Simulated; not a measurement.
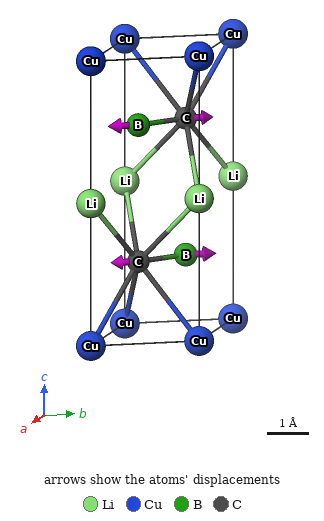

Phonons of solid LiCuB₂C₂ (a generated structure), space group P-3m1 (No. 164), at the zone centre. The optical levels lie at 130i (×2), 98 (×2), 221, 317 (×2), 318, 424, 705, 735, 1134 (×2), 1147 (×2) cm⁻¹. One mode is drawn. The purple arrows give the relative displacements of the atoms. The picture is a ball-and-stick view of the cell of the calculation, seen slightly off an axis.

All numbers below come from DFT PBE, scalar-relativistic, plane waves, PAW. (plane-wave cutoff 420 eV; k-point mesh 12 × 12 × 4; occupations fixed; no spin polarisation)

Frequencies are those without the non-analytic (LO–TO) term.

Question: To which level does it belong?

Answer: The level at 1147 cm⁻¹. This is the E_g mode (doubly degenerate; one member of the set is drawn), the highest optical level (1 lower level is imaginary, so the structure is unstable), Raman-active by symmetry. The Li and Cu atoms stay at rest; all motion is along b; atoms of one kind move against one another, with no net shift of any sublattice; it stretches the shortest B–C bonds (1.59 Å); the kinetic energy is shared as B 53 %, C 47 %.

Timing: the PBE phonon run behind this needed 8.4 min of wall time on one thread (processor not recorded). The program was a development build.
